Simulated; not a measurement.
## Simulated STM of 2 layers of PbTe on Mo(100)

Wanted: filled- and empty-state images of 2 layers of PbTe on Mo(100).

Program: an electronic-structure code. Level of theory: plane-wave DFT, PBE-D3(BJ), built-in PAW, in the first sound run; inputs show where later runs differ. Results are calculated unless marked as measured.

## Step 1: The starting structure

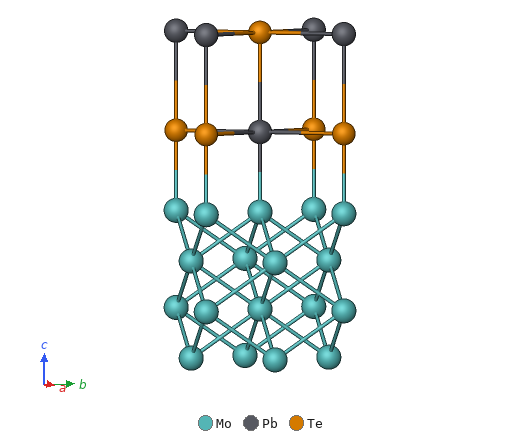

The cell as given, from the side, with the c axis up (molybdenum teal, lead dark grey, tellurium orange). Some periodic images of atoms are drawn too.

The cell holds 12 atoms: 8 Mo, 2 Pb and 2 Te. Cell: a = 4.568 Å, b = 4.568 Å, c = 27.555 Å, α = 90.0°, β = 90.0°, γ = 90.0°. Vacuum lies along c.

## Step 2: Relaxing the slab

The structure is relaxed first, because levels and dipoles at a surface follow the positions of the outer atoms.

File input.yaml:

```yaml
crystal:
  lattice:
    - [4.56790981, 0.0, 0.0]
    - [0.0, 4.56790981, 0.0]
    - [0.0, 0.0, 27.555]
  atoms:
    - { symbol: Mo, position: [0.0, 0.5, 0.3084739612] }
    - { symbol: Mo, position: [0.5, 0.0, 0.3084739612] }
    - { symbol: Mo, position: [0.0, 0.0, 0.3656323716] }
    - { symbol: Mo, position: [0.5, 0.5, 0.3656323716] }
    - { symbol: Mo, position: [0.0, 0.5, 0.4227907821] }
    - { symbol: Mo, position: [0.5, 0.0, 0.4227907821] }
    - { symbol: Mo, position: [0.0, 0.0, 0.4799491925] }
    - { symbol: Mo, position: [0.5, 0.5, 0.4799491925] }
    - { symbol: Pb, position: [0.5, 0.5, 0.5743059336] }
    - { symbol: Te, position: [0.0, 0.0, 0.5743059336] }
    - { symbol: Pb, position: [0.0, 0.0, 0.6915260388] }
    - { symbol: Te, position: [0.5, 0.5, 0.6915260388] }
kpoints:
  mp_grid: { grid: [6, 6, 1] }
hamiltonian:
  xc: pbe
  dispersion: d3bj
scf:
  occupations: { method: fermi_dirac, width: 0.1 }
  convergence: { dr2_threshold: 1.0e-08 }
efield:
  axis: 3
  dipole_correction: true
  ramp_position: 0.97
  ramp_width: 0.06
relax:
  f_tol: 0.015
  max_steps: 90
  constraints: [{ sites: [0, 1, 2, 3] }]
output:
  write_potential: true
  write_density: true
  volumetric_format: npy
```

The run is started by

```bash
$ dft run input.yaml --threads 4 --pin off --max-ram 6144MiB --backend cpu --events-out ev --progress --plain --runs-dir out
```

Numbers of over 12 decimals in the logs are rounded to 6 here.

Log:

```text
Engine: dft, aarch64-unknown-linux-gnu
Pseudopotentials: kind: paw
Pseudopotential: Mo, paw, valence charge 14, recommended cutoff 420 eV (normal), Mo.paw
Pseudopotential: Pb, paw, valence charge 14, recommended cutoff 420 eV (normal), Pb.paw
Pseudopotential: Te, paw, valence charge 16, recommended cutoff 420 eV (normal), Te.paw
Functional definition: PBE
  parameter kappa = 0.804
  parameter beta = 0.066725
  exchange = pbe_x(kappa = kappa, mu = beta*pi^2/3)
  correlation = pbe_c(beta = beta)
Crystal: 12 atoms, lattice volume = 574.957 Å³
Basis set: ecut = 420 eV, 11253 PW (Γ), exchange–correlation on 64×64×384 points (8 copies of the dense FFT grid, shifted against one another)
Bands: 104, of which v1, the nominal top of the filled ones, is band 86 counted from 1 (85 counted from 0)
Symmetry: 8 space group operations
Space group: P4mm (ITA 99), of the structure as read, at distance tolerance 8.3e-5 Å
k-points: 10 of 36
Non-local potential: Mo, projectors of the file, l = 0: 3, l = 1: 2, l = 2: 2, l = 3: 1
Non-local potential: Pb, projectors of the file, l = 0: 2, l = 1: 2, l = 2: 2, l = 3: 2
Non-local potential: Te, projectors of the file, l = 0: 2, l = 1: 2, l = 2: 2, l = 3: 2
PAW form: soft (Blöchl's): semilocal exchange-correlation on the pseudo side does not see the compensation charge
PAW one-centre angular grid: Mo, 590 points (default); XC on 64 Gauss nodes
PAW one-centre angular grid: Pb, 590 points (default); XC on 64 Gauss nodes
PAW one-centre angular grid: Te, 590 points (default); XC on 64 Gauss nodes
Initial density: superposition of atomic densities (neutral atoms: chi_scale 0, normalization atom), corrected by the library's trained network
Initial wavefunctions: pseudopotential atomic-orbital guess
Functional: x = pbe(κ = 0.804, μ = 0.219515), c = pbe(β = 0.066725)
SCF iter   1: F=—  HF=-77419.291133 eV  |F-HF|=—  |Δ(HF+E_count)|=         —  Δρ=6.76e-3  dr2=1.35e0  ethr=1.77e-3  p=0.026 e·Å  D=8.11e-3 V/Å  ΔV_dip=-0.22 eV  dr2_dipole=3.42e-2  V_vac-E_F(+/−)=3.86/4.09 eV  ⟨swp⟩=8.2  Hψ=4561  notcnv=0
efield: sawtooth ramp at fractional position 0.9700 (set: `efield.ramp_position`, or a place that a band, a saddle search or an elastic batch's reference lends), width 0.0600; the density the first Hamiltonian is built on has a dipole p = 0.026 e·Å; the dipole correction subtracts the counter field D = 8.11e-3 V/Å, which shifts the + side's vacuum level by -0.22 eV against the − side's; the planar-averaged density in the ramp window peaks in size at 1.9e-5 e/Å³
preconditioner: auto → LDOS  [metal: Δε(μ)=0.097 eV  Ē_g=7.763 eV  σ=0.100 eV  W_gap=0.24  n_scr=114 (ndim 8)  ℏωp=14.5 eV  f_vac=0.482  D(μ)=10.94/eV (n_scr^D=60)  β→1.0]
SCF iter   2: F=—  HF=-77419.232692 eV  |F-HF|=—  |Δ(HF+E_count)|=   5.84e-2  Δρ=3.60e-3  dr2=2.24e-1  ethr=7.87e-4  p=0.001 e·Å  D=3.50e-4 V/Å  ΔV_dip=-0.01 eV  dr2_dipole=1.41e-2  V_vac-E_F(+/−)=3.83/3.84 eV  ⟨swp⟩=2.2  Hψ=1440  notcnv=0
SCF iter   3: F=—  HF=-77419.221031 eV  |F-HF|=—  |Δ(HF+E_count)|=   1.17e-2  Δρ=1.13e-3  dr2=2.13e-2  ethr=1.30e-4  p=0.004 e·Å  D=1.26e-3 V/Å  ΔV_dip=-0.03 eV  dr2_dipole=3.21e-4  V_vac-E_F(+/−)=3.83/3.87 eV  ⟨swp⟩=2.0  Hψ=1435  notcnv=0
SCF iter   4: F=—  HF=-77419.219263 eV  |F-HF|=—  |Δ(HF+E_count)|=   1.77e-3  Δρ=2.44e-4  dr2=8.31e-4  ethr=1.24e-5  p=0.000 e·Å  D=1.56e-4 V/Å  ΔV_dip=-0.00 eV  dr2_dipole=7.80e-5  V_vac-E_F(+/−)=3.83/3.84 eV  ⟨swp⟩=2.3  Hψ=1393  notcnv=0
SCF iter   5: F=—  HF=-77419.219168 eV  |F-HF|=—  |Δ(HF+E_count)|=   9.44e-5  Δρ=1.14e-4  dr2=1.78e-4  ethr=4.83e-7  p=-0.001 e·Å  D=-3.46e-4 V/Å  ΔV_dip=0.01 eV  dr2_dipole=1.55e-6  V_vac-E_F(+/−)=3.83/3.82 eV  ⟨swp⟩=2.6  Hψ=1751  notcnv=0
SCF iter   6: F=—  HF=-77419.219171 eV  |F-HF|=—  |Δ(HF+E_count)|=   2.61e-6  Δρ=3.11e-5  dr2=1.38e-5  ethr=1.04e-7  p=-0.002 e·Å  D=-5.45e-4 V/Å  ΔV_dip=0.02 eV  dr2_dipole=4.97e-6  V_vac-E_F(+/−)=3.83/3.82 eV  ⟨swp⟩=2.0  Hψ=1353  notcnv=0
SCF iter   7: F=—  HF=-77419.219887 eV  |F-HF|=—  |Δ(HF+E_count)|=   7.16e-4  Δρ=1.19e-5  dr2=1.45e-6  ethr=8.05e-9  p=-0.002 e·Å  D=-6.45e-4 V/Å  ΔV_dip=0.02 eV  dr2_dipole=1.76e-8  V_vac-E_F(+/−)=3.83/3.81 eV  ⟨swp⟩=2.0  Hψ=1452  notcnv=0
SCF iter   8: F=—  HF=-77419.219887 eV  |F-HF|=—  |Δ(HF+E_count)|=   7.40e-7  Δρ=3.79e-6  dr2=1.84e-7  ethr=8.40e-10  p=-0.002 e·Å  D=-6.81e-4 V/Å  ΔV_dip=0.02 eV  dr2_dipole=8.12e-9  V_vac-E_F(+/−)=3.83/3.81 eV  ⟨swp⟩=2.1  Hψ=1465  notcnv=0
SCF iter   9: F=—  HF=-77419.219887 eV  |F-HF|=—  |Δ(HF+E_count)|=   1.00e-7  Δρ=1.62e-6  dr2=3.43e-8  ethr=1.07e-10  p=-0.002 e·Å  D=-6.96e-4 V/Å  ΔV_dip=0.02 eV  dr2_dipole=2.50e-10  V_vac-E_F(+/−)=3.83/3.81 eV  ⟨swp⟩=2.1  Hψ=1464  notcnv=0
SCF iter  10: F=-77419.219887 eV  HF=-77419.219887 eV  |F-HF|=1.79e-9  |Δ(HF+E_count)|=   2.25e-8  Δρ=5.16e-7  dr2=3.03e-9  ethr=5.81e-12  p=-0.002 e·Å  D=-7.04e-4 V/Å  ΔV_dip=0.02 eV  dr2_dipole=2.57e-10  V_vac-E_F(+/−)=3.83/3.81 eV  ⟨swp⟩=9.9  Hψ=6681  notcnv=0
SCF 1 converged in 10 iterations: F = -77419.219887 eV  dr2 = 3.03e-9
  greatest PAW one-centre occupation: 0.998 electrons in one spin orbital (limit 2), on the Mo atom at site 7 (counted from 0), in its partial waves of l = 0
relax step   1: F+E_penalty+E_count = -77419.21988747 eV  Δ(F+E_penalty+E_count) = +0.000e0 eV  max|allowed force component| = 3.866e0 eV/Å  Δτ_max = 0.0000 Å  (10 SCF iters, accepted)
Initial density: handed on by an earlier stage of this run
Initial wavefunctions: those handed on with the density
iter 1 solved again at ethr=3.89e-4 eV; its pass at ethr=3.10e-3 eV (dr2=6.69e-1 eV) is discarded
SCF iter   1: F=—  HF=-77419.936021 eV  |F-HF|=—  |Δ(HF+E_count)|=         —  Δρ=7.49e-3  dr2=6.18e-1  ethr=3.89e-4  p=-0.002 e·Å  D=-7.05e-4 V/Å  ΔV_dip=0.02 eV  dr2_dipole=3.26e-2  V_vac-E_F(+/−)=3.84/3.82 eV  ⟨swp⟩=1.4  Hψ=3724  notcnv=0
efield: sawtooth ramp at fractional position 0.9700 (set: `efield.ramp_position`, or a place that a band, a saddle search or an elastic batch's reference lends), width 0.0600; the density the first Hamiltonian is built on has a dipole p = -0.002 e·Å; the dipole correction subtracts the counter field D = -7.05e-4 V/Å, which shifts the + side's vacuum level by +0.02 eV against the − side's; the planar-averaged density in the ramp window peaks in size at 2.5e-6 e/Å³
preconditioner: auto → LDOS  [metal: Δε(μ)=0.015 eV  Ē_g=7.789 eV  σ=0.100 eV  W_gap=0.04  n_scr=114 (ndim 8)  ℏωp=14.5 eV  f_vac=0.484  D(μ)=11.08/eV (n_scr^D=60)  β→1.0]
[...]
SCF iter   8: F=—  HF=-77419.925214 eV  |F-HF|=—  |Δ(HF+E_count)|=   1.48e-7  Δρ=2.38e-6  dr2=5.59e-8  ethr=3.41e-10  p=0.005 e·Å  D=1.63e-3 V/Å  ΔV_dip=-0.04 eV  dr2_dipole=1.40e-8  V_vac-E_F(+/−)=3.77/3.81 eV  ⟨swp⟩=2.0  Hψ=1804  notcnv=0
SCF iter   9: F=-77419.925214 eV  HF=-77419.925214 eV  |F-HF|=3.46e-9  |Δ(HF+E_count)|=   4.80e-8  Δρ=6.80e-7  dr2=4.11e-9  ethr=5.81e-12  p=0.005 e·Å  D=1.63e-3 V/Å  ΔV_dip=-0.04 eV  dr2_dipole=9.77e-12  V_vac-E_F(+/−)=3.77/3.81 eV  ⟨swp⟩=10.2  Hψ=7149  notcnv=0
SCF 3 converged in 9 iterations: F = -77419.925214 eV  dr2 = 4.11e-9
relax step   3: F+E_penalty+E_count = -77419.92521404 eV  Δ(F+E_penalty+E_count) = -4.637e-2 eV  max|allowed force component| = 2.250e-1 eV/Å  Δτ_max = 0.1927 Å  (9 SCF iters, accepted)
[...]
relax step   4: F+E_penalty+E_count = -77419.93758649 eV  Δ(F+E_penalty+E_count) = -1.237e-2 eV  max|allowed force component| = 6.432e-2 eV/Å  Δτ_max = 0.0460 Å  (9 SCF iters, accepted)
SCF iter   1: F=—  HF=-77419.937323 eV  |F-HF|=—  |Δ(HF+E_count)|=         —  Δρ=2.27e-4  dr2=2.23e-3  ethr=1.65e-5  p=0.008 e·Å  D=2.53e-3 V/Å  ΔV_dip=-0.07 eV  dr2_dipole=3.34e-4  V_vac-E_F(+/−)=3.74/3.81 eV  ⟨swp⟩=2.7  Hψ=1833  notcnv=0
efield: sawtooth ramp at fractional position 0.9700 (set: `efield.ramp_position`, or a place that a band, a saddle search or an elastic batch's reference lends), width 0.0600; the density the first Hamiltonian is built on has a dipole p = 0.008 e·Å; the dipole correction subtracts the counter field D = 2.53e-3 V/Å, which shifts the + side's vacuum level by -0.07 eV against the − side's; the planar-averaged density in the ramp window peaks in size at 3.6e-6 e/Å³
preconditioner: auto → LDOS  [metal: Δε(μ)=0.042 eV  Ē_g=7.842 eV  σ=0.100 eV  W_gap=0.10  n_scr=114 (ndim 8)  ℏωp=14.5 eV  f_vac=0.488  D(μ)=10.87/eV (n_scr^D=60)  β→1.0]
SCF iter   2: F=—  HF=-77419.937259 eV  |F-HF|=—  |Δ(HF+E_count)|=   6.37e-5  Δρ=1.19e-4  dr2=2.60e-4  ethr=1.29e-6  p=0.009 e·Å  D=2.71e-3 V/Å  ΔV_dip=-0.07 eV  dr2_dipole=2.65e-9  V_vac-E_F(+/−)=3.73/3.81 eV  ⟨swp⟩=1.5  Hψ=1274  notcnv=0
SCF iter   3: F=—  HF=-77419.937245 eV  |F-HF|=—  |Δ(HF+E_count)|=   1.43e-5  Δρ=5.06e-5  dr2=6.23e-5  ethr=1.51e-7  p=0.009 e·Å  D=2.71e-3 V/Å  ΔV_dip=-0.07 eV  dr2_dipole=2.50e-6  V_vac-E_F(+/−)=3.73/3.81 eV  ⟨swp⟩=2.0  Hψ=1386  notcnv=0
SCF iter   4: F=—  HF=-77419.937306 eV  |F-HF|=—  |Δ(HF+E_count)|=   6.12e-5  Δρ=8.09e-6  dr2=9.80e-7  ethr=3.62e-8  p=0.009 e·Å  D=2.74e-3 V/Å  ΔV_dip=-0.08 eV  dr2_dipole=6.18e-9  V_vac-E_F(+/−)=3.73/3.81 eV  ⟨swp⟩=2.0  Hψ=1358  notcnv=0
SCF iter   5: F=—  HF=-77419.937968 eV  |F-HF|=—  |Δ(HF+E_count)|=   6.62e-4  Δρ=2.70e-6  dr2=1.68e-7  ethr=5.70e-10  p=0.009 e·Å  D=2.76e-3 V/Å  ΔV_dip=-0.08 eV  dr2_dipole=1.87e-9  V_vac-E_F(+/−)=3.73/3.81 eV  ⟨swp⟩=2.1  Hψ=1503  notcnv=0
SCF iter   6: F=—  HF=-77419.937968 eV  |F-HF|=—  |Δ(HF+E_count)|=   4.47e-8  Δρ=8.41e-7  dr2=1.09e-8  ethr=9.79e-11  p=0.009 e·Å  D=2.77e-3 V/Å  ΔV_dip=-0.08 eV  dr2_dipole=1.32e-9  V_vac-E_F(+/−)=3.73/3.81 eV  ⟨swp⟩=2.1  Hψ=1400  notcnv=0
SCF iter   7: F=-77419.937968 eV  HF=-77419.937968 eV  |F-HF|=8.29e-10  |Δ(HF+E_count)|=   2.55e-9  Δρ=3.42e-7  dr2=1.64e-9  ethr=5.81e-12  p=0.009 e·Å  D=2.77e-3 V/Å  ΔV_dip=-0.08 eV  dr2_dipole=3.92e-10  V_vac-E_F(+/−)=3.73/3.81 eV  ⟨swp⟩=9.2  Hψ=6585  notcnv=0
SCF 5 converged in 7 iterations: F = -77419.937968 eV  dr2 = 1.64e-9
relax step   5: F+E_penalty+E_count = -77419.93796833 eV  Δ(F+E_penalty+E_count) = -3.818e-4 eV  max|allowed force component| = 9.215e-3 eV/Å  Δτ_max = 0.0119 Å  (7 SCF iters, accepted)
NSCF: frozen V_eff on 10 k-points
the band table was solved once a step of the walk had ended and its energy, with any forces and stress, was formed, with the checks that follow a solve (4410 applications of the Hamiltonian). They found nothing against the state; the energy, forces and stress were not computed again (output.eigenvalues in the input reference)
WARN: The output density's exchange-correlation potential varies sharply where the density is thin. Do not read a vacuum level from v_tot or v_xc, or from such a field of the output density. On a cell that repeats whose density bears no net charge and no dipole along the vacuum's axis use v_es (v_loc + v_h of the components); under efield.dipole_correction with no amplitude use v_es + v_field, which holds any externa [...]
SCF converged after 7 iterations
Free energy (F): -77419.937968 eV
Harris-Foulkes:  -77419.937968 eV  (|F-HF|=8.29e-10)
Internal energy: -77419.575976 eV  (E = F + TS)
E sigma→0 (E₀):  -77419.756972 eV
Entropy (-TS):   -0.361992 eV (-30.166 meV/atom)
Fermi energy:    4.686277 eV
Dipole field:    D = 0.002786 V/Å  (p = 0.008852 e·Å, saw-weighted, corrected)
Work function:   Φ+ = 3.7314 eV   Φ− = 3.8082 eV
Levels:          The Fermi level and band energies are counted from a zero that moves with the ramp; work functions are not
--- Per-component energies (eV) ---
  E_band       = -3134.908450
  E_kinetic    = 4445.677424
  E_local      = -197675.414428  (includes V_loc(G=0)·N_el)
  E_nonlocal   = 1229.917501
  E_hartree    = 96866.911556
  E_xc         = -2145.169427
  E_vxc        = -2287.641879  (∫ρ·V_xc dr)
  E_paw        = -55746.594936  (= ΣΔE_a)
  E_vpaw       = -2581.579673  (= ΣTr[D̂ρ^β])
  E_aug_tail   = 0.000070  (compensation charges beyond the density's cutoff)
  E_efield     = 0.000012  (sawtooth field / dipole correction)
  E_vefield    = 0.323132  (∫n·V_field dr)
  E_ewald      = 75610.535716
  E_disp       = -5.439464  (pairwise vdW)
  E_smearing   = -0.361992  (= −TS)
  E_closure    = -0.000000  (closes the sum)
  Σ components = -77419.937968   (vs F -77419.937968, Δ=0.00e0)
--- Forces (eV/Å), atoms counted from 1 ---
  atom   1  Mo    -0.00000000     0.00000000     2.24555223
  atom   2  Mo     0.00000000     0.00000000     2.24555223
  atom   3  Mo    -0.00000000     0.00000000    -2.21356862
  atom   4  Mo    -0.00000000     0.00000000    -2.27025251
  atom   5  Mo     0.00000000     0.00000000    -0.00318232
  atom   6  Mo     0.00000000     0.00000000    -0.00318232
  atom   7  Mo     0.00000000     0.00000000     0.00577073
  atom   8  Mo     0.00000000     0.00000000    -0.00342484
  atom   9  Pb    -0.00000000     0.00000000     0.00395630
  atom  10  Te    -0.00000000     0.00000000    -0.00253348
  atom  11  Pb    -0.00000000     0.00000000     0.00453896
  atom  12  Te     0.00000000     0.00000000    -0.00921530
  max |Σ_I F_I| component: 1.10e-5 eV/Å
--- Band table (eV; the first three rows and the last of 10) ---
  k-point 0: bands = [... 82 lower, 4.2411, 4.2411, 4.5087, 4.7011, 5.0001, 5.3348, 5.3348, 6.1138, ... 14 higher]
  k-point 1: bands = [... 82 lower, 4.2991, 4.4039, 4.4219, 4.7392, 4.9990, 5.3868, 5.4697, 5.6839, ... 14 higher]
  k-point 2: bands = [... 82 lower, 4.1054, 4.3551, 4.4138, 4.4195, 4.6962, 4.9389, 5.0092, 5.2295, ... 14 higher]
  k-point 9: bands = [... 82 lower, 4.5075, 4.5100, 4.5569, 4.5569, 5.1942, 5.4165, 5.7064, 5.7064, ... 14 higher]
--- Relaxed structure (5 steps of the walk, 5 accepted, 0 SCFs on fresh bases) ---
  F+E_penalty+E_count = -77419.93796833 eV   max|allowed force component| = 9.215e-3 eV/Å
  atoms:
    - { symbol: Mo, position: [0.0, 0.5, 0.3084739612] }
    - { symbol: Mo, position: [0.5, 0.0, 0.3084739612] }
    - { symbol: Mo, position: [0.0, 0.0, 0.3656323716] }
    - { symbol: Mo, position: [0.5, 0.5, 0.3656323716] }
    - { symbol: Mo, position: [0, 0.5, 0.423253] }
    - { symbol: Mo, position: [0.5, 0.0, 0.423253] }
    - { symbol: Mo, position: [0, 0.0, 0.474659] }
    - { symbol: Mo, position: [0.5, 0.5, 0.470112] }
    - { symbol: Pb, position: [0.5, 0.5, 0.572499] }
    - { symbol: Te, position: [0, 0.0, 0.575890] }
    - { symbol: Pb, position: [0, 0.0, 0.690318] }
    - { symbol: Te, position: [0.5, 0.5, 0.684042] }
```

Elapsed: 67 s, on 4 threads of Arm Neoverse V2, shared host; peak memory 1.6 GiB.

Step by step:

```csv
step,energy less that of the first step (eV),largest force component (eV/Å)
1,0.0000,3.8665
2,-0.6590,0.5820
3,-0.7053,0.2250
4,-0.7177,0.0643
5,-0.7181,0.0092
```

The run keeps the 8 symmetry operations that it works with, so distortions that break them were not tested.

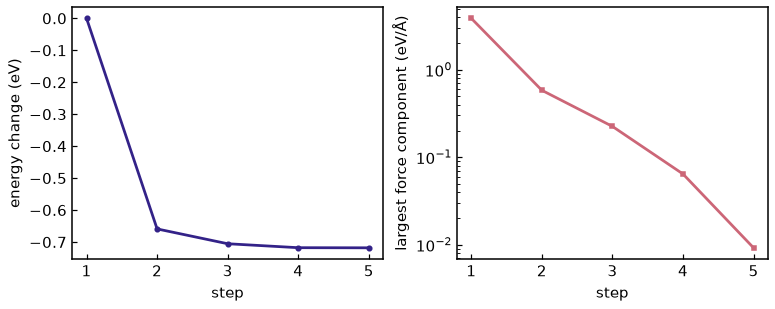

Energy and largest force along the relaxation.

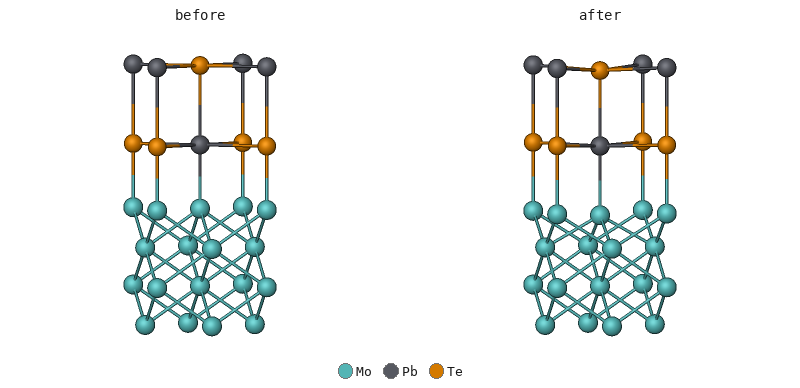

The structure before and after the relaxation, drawn at the same scale.

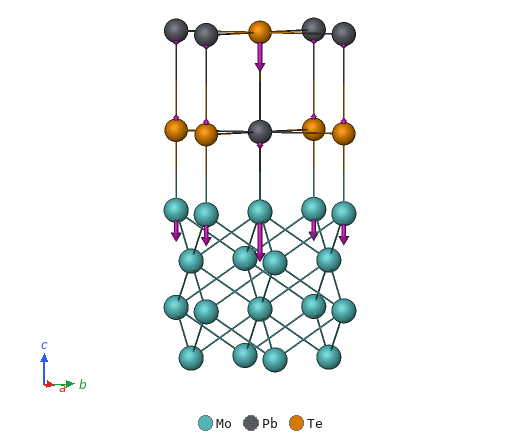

Displacements in the relaxation, exaggerated; the longest in the cell stands for 0.27 Å. Some periodic images of atoms are drawn too.

The atoms that moved most (Å):

```csv
atom,dx,dy,dz,length
Mo8,0.000,0.000,-0.271,0.271
Te12,0.000,0.000,-0.206,0.206
Mo7,0.000,0.000,-0.146,0.146
Pb9,0.000,0.000,-0.050,0.050
Te10,0.000,0.000,0.044,0.044
Pb11,0.000,0.000,-0.033,0.033
Mo5,0.000,0.000,0.013,0.013
Mo6,0.000,0.000,0.013,0.013
```

Final coordinates:

```cif
data_structure
_symmetry_space_group_name_H-M 'P 1'
_symmetry_Int_Tables_number 1
_cell_length_a 4.5679
_cell_length_b 4.5679
_cell_length_c 27.5550
_cell_angle_alpha 90.000
_cell_angle_beta 90.000
_cell_angle_gamma 90.000
_cell_volume 574.96
loop_
_atom_site_label
_atom_site_type_symbol
_atom_site_fract_x
_atom_site_fract_y
_atom_site_fract_z
_atom_site_occupancy
Mo1 Mo 0.00000 0.50000 0.30847 1
Mo2 Mo 0.50000 0.00000 0.30847 1
Mo3 Mo 0.00000 0.00000 0.36563 1
Mo4 Mo 0.50000 0.50000 0.36563 1
Mo5 Mo 0.00000 0.50000 0.42325 1
Mo6 Mo 0.50000 0.00000 0.42325 1
Mo7 Mo 0.00000 0.00000 0.47466 1
Mo8 Mo 0.50000 0.50000 0.47011 1
Pb9 Pb 0.50000 0.50000 0.57250 1
Te10 Te 0.00000 0.00000 0.57589 1
Pb11 Pb 0.00000 0.00000 0.69032 1
Te12 Te 0.50000 0.50000 0.68404 1
```

Numbers from this step:

- energy at zero smearing: -77419.7570 eV
- work function, upper face: 3.731 eV
- work function, lower face: 3.808 eV
- dipole along the normal: 0.008852 e·Å
- step between the vacuum levels: -0.07677 eV

The relaxation took 5 steps and lowered the energy by 0.72 eV; the largest force on the free atoms ends at 0.0092 eV/Å.

The work function of the upper face is 3.73 eV.

(Continued in part 2 of 3.)

[Logs are printed without paths, hosts, clocks, repeated set-up lines and the standing remarks that a program may print on its own settings, such as how far it seeks lower states.]

[Hosts, paths, dates, database ids (printed as entryN), source tags and the programs' standing remarks are cut or masked in the printed files.]
